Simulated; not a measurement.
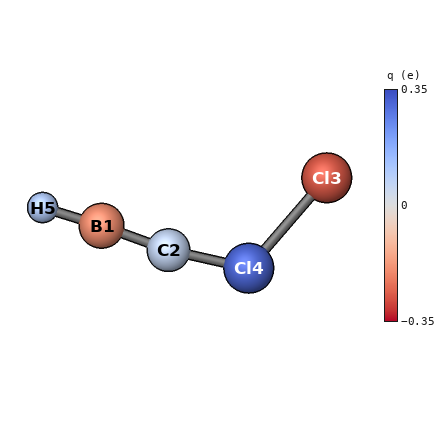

Atoms are coloured by their Mulliken charges. The geometry was computed by an optimisation with PBE0-D4/def2-TZVP. No frequency run is at hand to confirm it as a minimum. Level of theory: RKS PBE0-D4/def2-TZVP.

Which atom carries the highest charge (most positive or least negative)?

Answer. Cl4 (0.30 e).

And the lowest?

Answer. Cl3 (−0.27 e).

Give the Mulliken charges atom by atom.

```
atom  value (e)
  B1      −0.19
  C2       0.06
 Cl3      −0.27
 Cl4       0.30
  H5       0.10
```

Mulliken values depend strongly on the basis set and can even reverse the polarity of a bond.

Cost: the PBE0-D4/def2-TZVP run behind this (5 atoms in its input) took 24 s on 2 threads of Arm Neoverse V2. The host was shared with other jobs. The program was a development build.
